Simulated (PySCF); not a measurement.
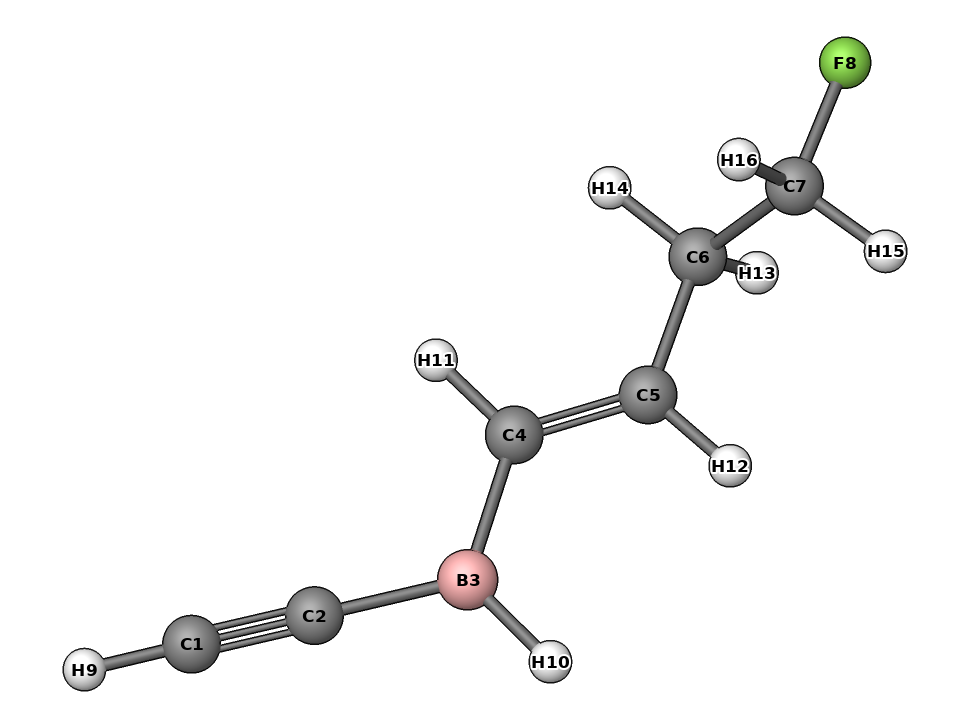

The questions are on IAO charges. The computed structure is the end point of a GFN2-xTB optimisation. No frequency run is at hand to confirm it as a minimum. Method: PBE0/pcSseg-1, gas phase (PySCF 2.14.0).

Give the IAO charges atom by atom.

| atom | value (e) |
| --- | --- |
| C1 | −0.18 |
| C2 | −0.12 |
| B3 | 0.09 |
| C4 | −0.27 |
| C5 | −0.06 |
| C6 | −0.28 |
| C7 | 0.05 |
| F8 | −0.33 |
| H9 | 0.21 |
| H10 | 0.02 |
| H11 | 0.14 |
| H12 | 0.14 |
| H13 | 0.16 |
| H14 | 0.15 |
| H15 | 0.14 |
| H16 | 0.14 |

The geometry is semi-empirical. Around B such bond lengths and angles can be off by a tenth of an ångström or more and by several degrees, and values that hang on the shape move with them.

Run time: the PBE0/pcSseg-1 NMR shielding run behind this (16 atoms in its input) took 38 s on one thread of Arm Neoverse N1, with a peak memory of 0.78 GiB. The host was shared with other jobs.
